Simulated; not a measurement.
**Be3Cd: one candidate of a structure search**

Where does this trial cell of Be3Cd go when cell and atoms are let free?

Program: an electronic-structure code. Level of theory: DFT PBE, scalar-relativistic, plane waves, PAW. These are calculated values, not measurements.

## 1. Starting point

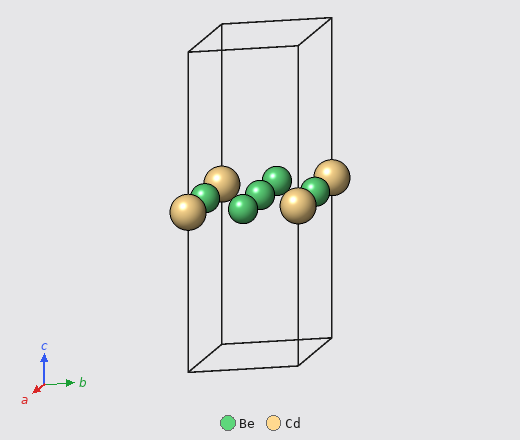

The starting structure, seen slightly off an axis (beryllium green, cadmium orange). Atoms on the faces are drawn again on the opposite ones.

As a file:

```cif
data_structure
_symmetry_space_group_name_H-M 'P6/mmm'
_symmetry_Int_Tables_number 191
_cell_length_a 4.7587
_cell_length_b 4.7587
_cell_length_c 14.0000
_cell_angle_alpha 90.000
_cell_angle_beta 90.000
_cell_angle_gamma 120.000
_cell_volume 274.55
loop_
_atom_site_label
_atom_site_type_symbol
_atom_site_symmetry_multiplicity
_atom_site_Wyckoff_symbol
_atom_site_fract_x
_atom_site_fract_y
_atom_site_fract_z
_atom_site_occupancy
Be1 Be 3 g 0.50000 0.00000 0.50000 1
Cd1 Cd 1 b 0.00000 0.00000 0.50000 1
```

Recipe of the guess: random sheet by layer group and Wyckoff sites. Its size is a rough estimate.

It is a sheet, periodic along a and b, with vacuum along c; volumes and pressures of the box carry no meaning, and space groups named for it are those of the box.

## 2. A first look at the guess

Contents of input.yaml:

```yaml
crystal:
  lattice:
    - [4.758658, 0.0, 0.0]
    - [-2.379329, 4.121118, 0.0]
    - [0.0, 0.0, 14.0]
  atoms:
    - { symbol: Be, position: [0.5, 0.0, 0.5] }
    - { symbol: Be, position: [0.0, 0.5, 0.5] }
    - { symbol: Be, position: [0.5, 0.5, 0.5] }
    - { symbol: Cd, position: [0.0, 0.0, 0.5] }
  periodic: [true, true, false]
basis:
  ecutwfc: 420
kpoints:
  mp_grid: { grid: [6, 6, 1] }
hamiltonian:
  xc: pbe
scf:
  occupations: { method: gaussian, width: 0.1 }
  lower_state_search: "off"
output:
  forces: true
  stress: true
  eigenvalues: true
```

Started as:

```console
> dft run input.yaml --threads 1 --pin off --max-ram 2048MiB --backend cpu --events-out ev --progress --plain --runs-dir out
```

The program printed, cut to the lines that bear on the results:

```text
[...]
SCF converged after 7 iterations
Free energy (F): -8529.359121 eV
[...]
E sigma→0 (E₀):  -8529.350836 eV
Entropy (-TS):   -0.016570 eV (-4.142 meV/atom)
Fermi energy:    -4.573707 eV
[...]
--- Forces (eV/Å), atoms counted from 1 ---
  atom   1  Be     0.00000000     0.00000000     0.00000000
  atom   2  Be     0.00000000     0.00000000     0.00000000
  atom   3  Be     0.00000000     0.00000000     0.00000000
  atom   4  Cd    -0.00000000    -0.00000000     0.00000000
[...]
--- 2D stress c σ (N/m, compression-positive) ---
       -1.291126       0.000000       0.000000
       -0.000000      -1.291126       0.000000
        0.000000       0.000000       0.000000
  P = ½ c Tr σ = -1.2911 N/m
--- Band table (eV; the first three rows and the last of 7) ---
  k-point 0: bands = ["-107.4092", "-68.4546", "-68.4546", "-68.3963", "-13.5199", "-13.5199", "-13.5049", "-13.1494", "-13.1494", "-10.9987", "-5.7825", "-5.7110", "-5.3473", "-5.3473", "-1.0077 (-1.0077°)", "-0.7917", "-0.6750"]
[...]
  ° read free of the cell's end (the report's vacuum.weakly_bound_levels)
```

Run time: 6 s. Hardware: 1 thread of Intel Xeon Platinum 8223CL at 3.00GHz (Skylake/Cascade Lake), shared host; peak memory 0.58 GiB.

Read-out: largest force 0.00 eV/Å, gap on this mesh none (metal). A cheap, loose relaxation comes first.

## 3. Rough relaxation on the coarse mesh

Edit input.yaml of step 2 so:

```diff
@@ -24 +24,6 @@
   eigenvalues: true
+relax:
+  adjacent_minimum: "off"
+  f_tol: 0.04
+  max_steps: 70
+  cell: { stress_2d_tol: 0.16 }
```

Started as:

```console
> dft run input.yaml --threads 1 --pin off --max-ram 2048MiB --backend cpu --events-out ev --progress --plain --runs-dir out
```

The program printed:

```text
Warning: crystal.periodic: the lattice vector that does not repeat stood 0.000° off the slab's normal, 14.000 Å along it as the deck builds it. The run solves the slab on a vector along the normal, 23.800 Å long, with every atom where it was (on the deck's vector they left 14.00 Å outside them, and the widest stretch free of ions among them is 0.00 Å). A fractional position that the run reports is one of the run's cell, which starts as this one, and not of the deck's: it goes into a deck with that cell's vectors. The slab on that cell runs as it stands in a deck that lists each atom with its symbol and moment, types crystal.periodic and leaves out crystal.checkpoint, crystal.saddle_side, crystal.structure_sha256, crystal.space_group, crystal.setting, crystal.reduce_to_primitive, crystal.supercell, crystal.defects and each atom's wyckoff. Where those keys changed the vectors of the plane, lay the indices of each lattice_plane and lattice_line anew on these rows. Along the normal they count this vector already. An outside_sphere can name other atoms there (type this run's as sites). In the order of the run's atom list the slab is: crystal.lattice: [[4.758658, 0.0, 0.0], [-2.379329, 4.121118, 0.0], [0.0, -0.0, 23.8]]; position: [0.5, 0.0, 0.29411764705882354]; position: [0.0, 0.5, 0.29411764705882354]; position: [0.5, 0.5, 0.29411764705882354]; position: [0.0, 0.0, 0.29411764705882354];
Warning: RAYON_NUM_THREADS=1 ignored (pool sized by the plan → 1); use --threads N
crystal.periodic: the lattice vector that does not repeat stood 0.000° off the slab's normal, 14.000 Å along it as the deck builds it. The run solves the slab on a vector along the normal, 23.800 Å long, with every atom where it was (on the deck's vector they left 14.00 Å outside them, and the widest stretch free of ions among them is 0.00 Å). A fractional position that the run reports is one of the run's cell, which starts as this one, and not of the deck's: it goes into a deck with that cell's vectors. The slab on that cell runs as it stands in a deck that lists each atom with its symbol and moment, types crystal.periodic and leaves out crystal.checkpoint, crystal.saddle_side, crystal.structure_sha256, crystal.space_group, crystal.setting, crystal.reduce_to_primitive, crystal.supercell, crystal.defects and each atom's wyckoff. Where those keys changed the vectors of the plane, lay the indices of each lattice_plane and lattice_line anew on these rows. Along the normal they count this vector already. An outside_sphere can name other atoms there (type this run's as sites). In the order of the run's atom list the slab is: crystal.lattice: [[4.758658, 0.0, 0.0], [-2.379329, 4.121118, 0.0], [0.0, -0.0, 23.8]]; position: [0.5, 0.0, 0.29411764705882354]; position: [0.0, 0.5, 0.29411764705882354]; position: [0.5, 0.5, 0.29411764705882354]; position: [0.0, 0.0, 0.29411764705882354];
Engine: dft, x86_64-unknown-linux-gnu
Pseudopotentials: kind: paw
Pseudopotential: Be, paw, valence charge 2, recommended cutoff 420 eV (normal), Be.paw
Pseudopotential: Cd, paw, valence charge 20, recommended cutoff 420 eV (normal), Cd.paw
Functional definition: PBE
  parameter kappa = 0.804
  parameter beta = 0.06672455060314922
  exchange = pbe_x(kappa = kappa, mu = beta*pi^2/3)
  correlation = pbe_c(beta = beta)
Crystal: 4 atoms, lattice volume = 466.742 Å³
Basis set: ecut = 420 eV, 9025 PW (Γ), exchange–correlation on 64×64×320 points (8 copies of the dense FFT grid, shifted against one another)
Bands: 17, of which v1, the nominal top of the filled ones, is band 13 counted from 1 (12 counted from 0)
Symmetry: 24 space group operations
Space group: P6/mmm (ITA 191), of the structure as read, at distance tolerance 7.8e-5 Å
k-points: 7 of 36
Non-local potential: Be, projectors of the file, l = 0: 2, l = 1: 2, l = 2: 1
Non-local potential: Cd, projectors of the file, l = 0: 3, l = 1: 2, l = 2: 2, l = 3: 1
PAW form: soft (Blöchl's): semilocal exchange-correlation on the pseudo side does not see the compensation charge
PAW one-centre angular grid: Be, 110 points (default); XC on 64 Gauss nodes
PAW one-centre angular grid: Cd, 590 points (default); XC on 64 Gauss nodes
Initial density: superposition of atomic densities (neutral atoms: chi_scale 0, normalization atom), corrected by the library's trained network
Initial wavefunctions: pseudopotential atomic-orbital guess
Functional: x = pbe(κ = 0.804, μ = 0.2195149727645171), c = pbe(β = 0.06672455060314922)
SCF iter   1: F=—  HF=-8529.365136 eV  |F-HF|=—  |Δ(HF+E_count)|=         —  Δρ=2.08e-3  dr2=4.87e-2  ethr=1.77e-3  ⟨swp⟩=16.7  Hψ=1276  notcnv=0
preconditioner: auto → LDOS  [insulator: Δε(μ)=0.150 eV  Ē_g=9.068 eV  σ=0.100 eV  W_gap=0.68  n_scr=42 (ndim 8)  ℏωp=7.3 eV  f_vac=0.791  D(μ)=2.16/eV (n_scr^D=6)  ε∞_Penn≈1.6  β→1.0]
SCF iter   2: F=—  HF=-8529.357714 eV  |F-HF|=—  |Δ(HF+E_count)|=   7.42e-3  Δρ=9.07e-4  dr2=2.60e-3  ethr=1.87e-4  ⟨swp⟩=3.1  Hψ=320  notcnv=0  defer=2
SCF iter   3: F=—  HF=-8529.359934 eV  |F-HF|=—  |Δ(HF+E_count)|=   2.22e-3  Δρ=8.74e-4  dr2=3.01e-3  ethr=1.00e-5  ⟨swp⟩=2.9  Hψ=251  notcnv=0  defer=2
SCF iter   4: F=—  HF=-8529.359132 eV  |F-HF|=—  |Δ(HF+E_count)|=   8.02e-4  Δρ=1.86e-4  dr2=1.32e-4  ethr=1.00e-5  ⟨swp⟩=2.6  Hψ=200  notcnv=0  defer=2
SCF iter   5: F=—  HF=-8529.359105 eV  |F-HF|=—  |Δ(HF+E_count)|=   2.63e-5  Δρ=1.53e-5  dr2=1.88e-6  ethr=5.06e-7  ⟨swp⟩=3.6  Hψ=278  notcnv=0  defer=2
SCF iter   6: F=—  HF=-8529.359121 eV  |F-HF|=—  |Δ(HF+E_count)|=   1.55e-5  Δρ=3.68e-6  dr2=4.26e-8  ethr=3.85e-10  ⟨swp⟩=11.6  Hψ=918  notcnv=0
SCF iter   7: F=-8529.359121 eV  HF=-8529.359121 eV  |F-HF|=1.02e-8  |Δ(HF+E_count)|=   1.30e-7  Δρ=7.33e-7  dr2=3.10e-9  ethr=1.64e-10  ⟨swp⟩=3.9  Hψ=497  notcnv=0
SCF 1 converged in 7 iterations: F = -8529.359121 eV  dr2 = 3.10e-9
relax step   1: F+E_penalty+E_count = -8529.35912090 eV  Δ(F+E_penalty+E_count) = +0.000e0 eV  max|allowed force component| = 8.299e-31 eV/Å  Δτ_max = 0.0000 Å  P = -1.291 N/m  Ω = 466.742 Å³  fix = [c, alpha, beta]  reactions: c -0.000 N/m  (7 SCF iters, dr2 threshold 1.00e-7 eV, accepted)
Crystal: 4 atoms, lattice volume = 457.061 Å³
Basis set: ecut = 420 eV, 8881 PW (Γ), exchange–correlation on 64×64×320 points (8 copies of the dense FFT grid, shifted against one another)
Initial density: handed on by an earlier stage of this run
Initial wavefunctions: those handed on with the density
iter 1 solved again at ethr=2.89e-5 eV; its pass at ethr=3.10e-3 eV (dr2=7.52e-3 eV) is discarded
SCF iter   1: F=—  HF=-8529.384435 eV  |F-HF|=—  |Δ(HF+E_count)|=         —  Δρ=9.56e-4  dr2=7.79e-3  ethr=2.89e-5  ⟨swp⟩=2.0  Hψ=824  notcnv=0
preconditioner: auto → LDOS  [metal: Δε(μ)=0.080 eV  Ē_g=9.254 eV  σ=0.100 eV  W_gap=0.42  n_scr=42 (ndim 8)  ℏωp=7.4 eV  f_vac=0.788  D(μ)=3.14/eV (n_scr^D=8)  β→1.0]
SCF iter   2: F=—  HF=-8529.382489 eV  |F-HF|=—  |Δ(HF+E_count)|=   1.95e-3  Δρ=9.45e-4  dr2=2.93e-3  ethr=2.89e-5  ⟨swp⟩=2.1  Hψ=188  notcnv=0
SCF iter   3: F=—  HF=-8529.382018 eV  |F-HF|=—  |Δ(HF+E_count)|=   4.71e-4  Δρ=4.16e-4  dr2=8.44e-4  ethr=1.13e-5  ⟨swp⟩=3.4  Hψ=259  notcnv=0
SCF iter   4: F=—  HF=-8529.381817 eV  |F-HF|=—  |Δ(HF+E_count)|=   2.01e-4  Δρ=1.36e-4  dr2=1.26e-4  ethr=3.25e-6  ⟨swp⟩=2.4  Hψ=227  notcnv=0
SCF iter   5: F=—  HF=-8529.381850 eV  |F-HF|=—  |Δ(HF+E_count)|=   3.32e-5  Δρ=2.67e-5  dr2=5.51e-6  ethr=4.84e-7  ⟨swp⟩=2.9  Hψ=250  notcnv=0
SCF iter   6: F=-8529.381849 eV  HF=-8529.381849 eV  |F-HF|=5.05e-8  |Δ(HF+E_count)|=   9.23e-7  Δρ=3.99e-6  dr2=8.07e-8  ethr=1.54e-9  ⟨swp⟩=9.4  Hψ=862  notcnv=0
SCF 2 converged in 6 iterations: F = -8529.381849 eV  dr2 = 8.07e-8
relax step   2: F+E_penalty+E_count = -8529.38184921 eV  Δ(F+E_penalty+E_count) = -2.273e-2 eV  max|allowed force component| = 1.272e-30 eV/Å  Δτ_max = 0.0000 Å  P = -0.456 N/m  Ω = 457.061 Å³  energy of the carried Pulay correction = +3.234e-4 eV  fix = [c, alpha, beta]  reactions: c -0.000 N/m  (6 SCF iters, dr2 threshold 4.00e-7 eV, accepted)
Crystal: 4 atoms, lattice volume = 451.896 Å³
Basis set: ecut = 420 eV, 8833 PW (Γ), exchange–correlation on 64×64×320 points (8 copies of the dense FFT grid, shifted against one another)
iter 1 solved again at ethr=1.06e-5 eV; its pass at ethr=3.10e-3 eV (dr2=2.75e-3 eV) is discarded
SCF iter   1: F=—  HF=-8529.385653 eV  |F-HF|=—  |Δ(HF+E_count)|=         —  Δρ=5.58e-4  dr2=2.58e-3  ethr=1.06e-5  ⟨swp⟩=2.1  Hψ=807  notcnv=0
preconditioner: auto → LDOS  [insulator: Δε(μ)=0.113 eV  Ē_g=9.339 eV  σ=0.100 eV  W_gap=0.56  n_scr=42 (ndim 8)  ℏωp=7.4 eV  f_vac=0.789  D(μ)=2.70/eV (n_scr^D=6)  ε∞_Penn≈1.6  β→1.0]
SCF iter   2: F=—  HF=-8529.385077 eV  |F-HF|=—  |Δ(HF+E_count)|=   5.76e-4  Δρ=5.87e-4  dr2=1.10e-3  ethr=9.92e-6  ⟨swp⟩=2.6  Hψ=204  notcnv=0
SCF iter   3: F=—  HF=-8529.384856 eV  |F-HF|=—  |Δ(HF+E_count)|=   2.21e-4  Δρ=2.29e-4  dr2=2.49e-4  ethr=4.22e-6  ⟨swp⟩=3.1  Hψ=230  notcnv=0
SCF iter   4: F=—  HF=-8529.384910 eV  |F-HF|=—  |Δ(HF+E_count)|=   5.46e-5  Δρ=6.38e-5  dr2=2.75e-5  ethr=9.59e-7  ⟨swp⟩=2.9  Hψ=199  notcnv=0
SCF iter   5: F=—  HF=-8529.384905 eV  |F-HF|=—  |Δ(HF+E_count)|=   4.96e-6  Δρ=1.13e-5  dr2=7.82e-7  ethr=1.06e-7  ⟨swp⟩=2.9  Hψ=231  notcnv=0
SCF iter   6: F=-8529.384905 eV  HF=-8529.384905 eV  |F-HF|=1.84e-8  |Δ(HF+E_count)|=   2.64e-8  Δρ=1.20e-6  dr2=1.39e-8  ethr=1.54e-9  ⟨swp⟩=10.0  Hψ=716  notcnv=0
SCF 3 converged in 6 iterations: F = -8529.384905 eV  dr2 = 1.39e-8
relax step   3: F+E_penalty+E_count = -8529.38490531 eV  Δ(F+E_penalty+E_count) = -3.056e-3 eV  max|allowed force component| = 1.929e-22 eV/Å  Δτ_max = 0.0000 Å  P = +0.036 N/m  Ω = 451.896 Å³  energy of the carried Pulay correction = +4.988e-4 eV  fix = [c, alpha, beta]  reactions: c +0.000 N/m  (6 SCF iters, dr2 threshold 4.00e-7 eV, accepted)
Initial wavefunctions: pseudopotential atomic-orbital guess (no wavefunctions were taken with the density)
iter 1 solved again at ethr=1.30e-6 eV; its pass at ethr=3.10e-3 eV (dr2=3.39e-4 eV) is discarded
SCF iter   1: F=—  HF=-8529.384325 eV  |F-HF|=—  |Δ(HF+E_count)|=         —  Δρ=2.30e-5  dr2=4.09e-7  ethr=1.30e-6  ⟨swp⟩=5.1  Hψ=1759  notcnv=0
eigensolver tolerance schedule: the retry pair's looser diagonalisation over-reported the residual by 828.51 of it (diagonalisation noise at 0.54 of the residual, at the tolerance the schedule requests for it); recorded, not acted on — ethr = c·dr2/N_el stays at c = 1.0e-1
preconditioner: auto → LDOS  [insulator: Δε(μ)=0.127 eV  Ē_g=9.366 eV  σ=0.100 eV  W_gap=0.61  n_scr=42 (ndim 8)  ℏωp=7.4 eV  f_vac=0.789  D(μ)=2.49/eV (n_scr^D=6)  ε∞_Penn≈1.6  β→1.0]
SCF iter   2: F=—  HF=-8529.384422 eV  |F-HF|=—  |Δ(HF+E_count)|=   9.71e-5  Δρ=9.64e-6  dr2=2.51e-7  ethr=1.57e-9  ⟨swp⟩=3.1  Hψ=270  notcnv=0
SCF iter   3: F=—  HF=-8529.384422 eV  |F-HF|=—  |Δ(HF+E_count)|=   8.91e-8  Δρ=4.83e-6  dr2=7.37e-8  ethr=9.66e-10  ⟨swp⟩=3.1  Hψ=233  notcnv=0
SCF iter   4: F=—  HF=-8529.384422 eV  |F-HF|=—  |Δ(HF+E_count)|=   1.42e-9  Δρ=1.31e-6  dr2=5.22e-9  ethr=2.84e-10  ⟨swp⟩=3.3  Hψ=246  notcnv=0
SCF iter   5: F=-8529.384422 eV  HF=-8529.384422 eV  |F-HF|=7.29e-10  |Δ(HF+E_count)|=   2.18e-9  Δρ=1.78e-7  dr2=9.74e-11  ethr=1.58e-12  ⟨swp⟩=9.4  Hψ=800  notcnv=0
SCF 4 converged in 5 iterations: F = -8529.384422 eV  dr2 = 9.74e-11
relax step   4: F+E_penalty+E_count = -8529.38442178 eV  Δ(F+E_penalty+E_count) = +4.835e-4 eV  max|allowed force component| = 1.923e-22 eV/Å  Δτ_max = 0.0000 Å  P = +0.036 N/m  Ω = 451.896 Å³  fix = [c, alpha, beta]  reactions: c +0.000 N/m  stress off target by 3.57e-2 N/m on what of the cell is left free  SCF on the basis re-selected at this cell (its energy is not comparable with the rows above)  (5 SCF iters)
basis re-selected at this cell: Δ(F+E_penalty+E_count) = +4.835e-4 eV, ΔP = -0.001 N/m vs the last step (what re-selecting the basis moved, of the pressure what is left beyond the Pulay correction that the steps carried, after the strain that the cell walked since its last selection, with what the two solves' SCF thresholds leave and, on support functions, any second-order correction that the steps lacked; it is no measure of the basis error at this ecutwfc). This SCF's stress stands 3.57e-2 N/m from its target on what of the cell is left free (relax.cell.stress_2d_tol is 1.60e-1 N/m) and its largest allowed force component is 1.92e-22 eV/Å (relax.f_tol is 4.00e-2 eV/Å): within both
SCF converged after 5 iterations
Free energy (F): -8529.384422 eV
Harris-Foulkes:  -8529.384422 eV  (|F-HF|=7.29e-10)
Internal energy: -8529.371986 eV  (E = F + TS)
E sigma→0 (E₀):  -8529.378204 eV
Entropy (-TS):   -0.012436 eV (-3.109 meV/atom)
Fermi energy:    -4.634193 eV
--- Per-component energies (eV) ---
  E_band       = -821.864982
  E_kinetic    = 557.206248
  E_local      = -21362.115935  (includes V_loc(G=0)·N_el)
  E_nonlocal   = 43.841065
  E_hartree    = 10377.557749
  E_xc         = -232.290621
  E_vxc        = -279.098554  (∫ρ·V_xc dr)
  E_paw        = -4257.250098  (= ΣΔE_a)
  E_vpaw       = -536.812615  (= ΣTr[D̂ρ^β])
  E_aug_tail   = 0.000013  (compensation charges beyond the density's cutoff)
  E_ewald      = 6343.679594
  E_smearing   = -0.012436  (= −TS)
  E_closure    = -0.000000  (closes the sum)
  Σ components = -8529.384422   (vs F -8529.384422, Δ=0.00e0)
--- Forces (eV/Å), atoms counted from 1 ---
  atom   1  Be     0.00000000     0.00000000     0.00000000
  atom   2  Be     0.00000000     0.00000000     0.00000000
  atom   3  Be     0.00000000     0.00000000     0.00000000
  atom   4  Cd    -0.00000000     0.00000000     0.00000000
  max |Σ_I F_I| component: 7.68e-22 eV/Å
--- 2D stress c σ (N/m, compression-positive) ---
        0.035689      -0.000000       0.000000
        0.000000       0.035689       0.000000
        0.000000       0.000000       0.000000
  P = ½ c Tr σ = 0.0357 N/m
--- Band table (eV; the first three rows and the last of 7) ---
  k-point 0: bands = ["-107.5287", "-68.5813", "-68.5813", "-68.5003", "-13.6783", "-13.6783", "-13.6582", "-13.2628", "-13.2628", "-11.1415", "-5.8931", "-5.8533", "-5.4105", "-5.4105", "-0.8537 (-0.8546°)", "-0.7326", "-0.4156"]
  k-point 1: bands = ["-107.5287", "-68.5813", "-68.5812", "-68.5003", "-13.7103", "-13.6834", "-13.6204", "-13.2783", "-13.2665", "-10.9827", "-6.5129", "-5.7260", "-5.5632", "-5.5020", "-0.5899 (-0.5912°)", "-0.2217", "-0.0253"]
  k-point 2: bands = ["-107.5287", "-68.5812", "-68.5812", "-68.5003", "-13.7737", "-13.6935", "-13.5469", "-13.3083", "-13.2737", "-10.4668", "-8.1064", "-5.6661", "-5.6335", "-4.7199", "-1.6491", "0.1194", "0.7419"]
  k-point 6: bands = ["-107.5287", "-68.5812", "-68.5812", "-68.5003", "-13.7613", "-13.7613", "-13.5010", "-13.3047", "-13.3047", "-9.3288", "-8.5826", "-8.5826", "-2.6460", "-2.6460", "-2.5058", "-1.9051", "-1.9051"]
  ° read free of the cell's end (the report's vacuum.weakly_bound_levels)
--- Relaxed structure (3 steps of the walk, 3 accepted, 1 SCFs on fresh bases) ---
  F+E_penalty+E_count = -8529.38442178 eV   max|allowed force component| = 1.923e-22 eV/Å   (the final SCF, on the basis selected at the relaxed cell)
  cell:  # Å, volume = 451.8957 Å³
    - [4.682365616622739, 0.0, 0.0]
    - [-2.3411828083113697, 4.05504757380208, 0.0]
    - [0.0, 0.0, 23.8]
  atoms:
    - { symbol: Be, position: [0.5, -1.9370123772482106e-49, 0.29411764705882354] }
    - { symbol: Be, position: [0.0, 0.5, 0.29411764705882354] }
    - { symbol: Be, position: [0.5, 0.5, 0.29411764705882354] }
    - { symbol: Cd, position: [5.741478031636236e-36, 3.894432241244482e-36, 0.29411764705882354] }
```

Run time: 22 s. Hardware: 1 thread of Intel Xeon Platinum 8223CL at 3.00GHz (Skylake/Cascade Lake), shared host; peak memory 0.61 GiB.

Step by step:

| step | energy from step 1 (eV/cell) | largest force component (eV/Å) | area (Å²) |
| --- | --- | --- | --- |
| 1 | 0.0000 | 0.0000 | 19.611 |
| 2 | -0.0227 | 0.0000 | 19.204 |
| 3 | -0.0258 | 0.0000 | 18.987 |
| 4 | -0.0253 | 0.0000 | 18.987 |

Step 1 is the start. The plane-wave basis is chosen anew at step 4, where the geometry repeats and the energy can jump. The program itself set the box along c to 23.8 Å, to cut off the images.

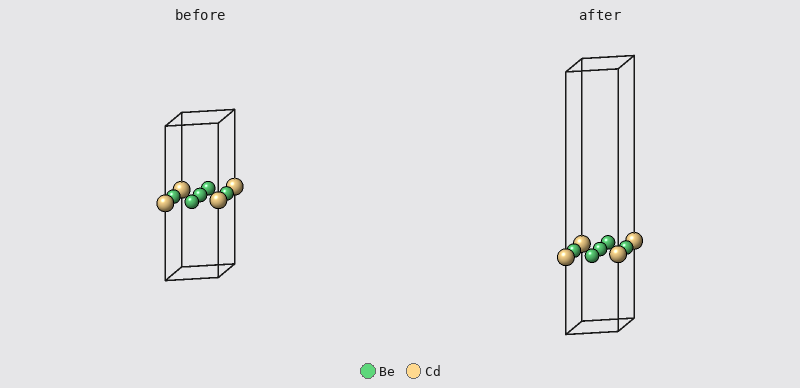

The sheet before (left) and after (right) the relaxation, at one scale.

|  | before | after |
| --- | --- | --- |
| a (Å) | 4.759 | 4.682 |
| b (Å) | 4.759 | 4.682 |
| γ (°) | 120.0 | 120.0 |
| area (Å²/atom) | 4.90 | 4.75 |
| thickness between outermost nuclei (Å) | 0.00 | 0.00 |
| shortest distance (Å) | 2.379 | 2.341 |
| layer group | p6/mmm (No. 80) | p6/mmm (No. 80) |

(Continued in part 2 of 2.)
